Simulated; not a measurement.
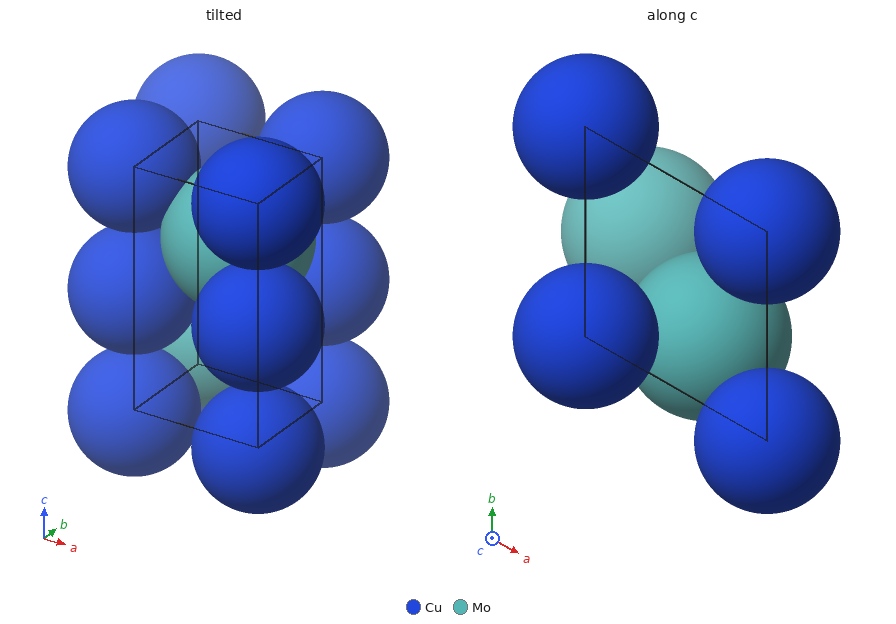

Crystal structure, space-filling style, seen slightly off an axis and along the c axis. Atoms at the boundary of the conventional unit cell (the box) are drawn once for each face, edge or corner they touch. Cell: a = 3.78 Å, b = 3.78 Å, c = 4.98 Å, α = 90.00°, β = 90.00°, γ = 120.00°.

The model was built from a structure type filled with these elements by a generator (whether the compound takes this form wasn't checked). Earlier steps of the study may have refined or changed the cell and positions. It was run through an electronic-structure code as a DFT input.

Caption:

The structure is one of CuMo. The atoms follow space group P6_3/mmc (No. 194); the Bravais lattice is primitive hexagonal. Prototype: nickel arsenide (NiAs) type. In the cell are 2 Cu, 2 Mo, which makes 2 formula units. Cu is linked to six Mo and two Cu in a distorted cubic arrangement (about 2.5 Å to Mo, 2.5 Å to Cu). Mo is surrounded by six Cu at about 2.5 Å. Not all metal-metal contacts are counted.

Theory: DFT PBE, scalar-relativistic, plane waves, PAW. Numerical settings: a plane-wave cutoff of 420 eV, 12×12×10 k-points, Gaussian smearing of 0.1 eV, no spin polarisation.

How large a gap does the method give, if there is one?

A metal: bands cross the Fermi level.

List the Bader charges.

Cu -0.60 e; Mo +0.60 e.

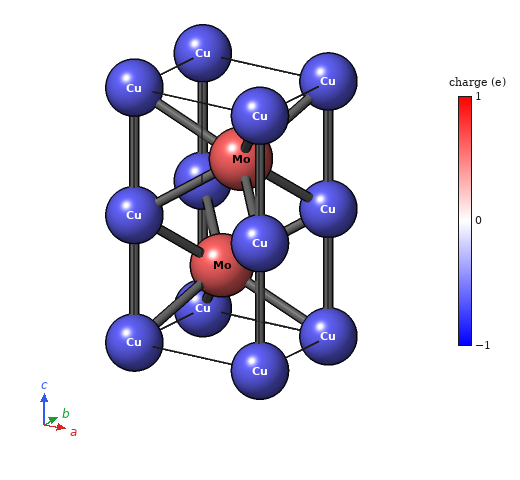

The atoms coloured by those charges. The run's cell of 4 atoms is drawn.

Is this the optimised geometry for these settings?

Yes. All forces vanish to within 0.01 eV/Å. The pressure is 0.0 GPa, close to zero.

Timing: the PBE single point behind this (4 atoms in its input) needed 62 s of wall time on one thread of Arm Neoverse V2, with a peak memory of 0.57 GiB. Command: `dft run input.yaml --threads 1 --pin off --max-ram 2560MiB --backend cpu --events-out ev --progress --plain --runs-dir out`. The host was shared with other jobs. The program was a development build.
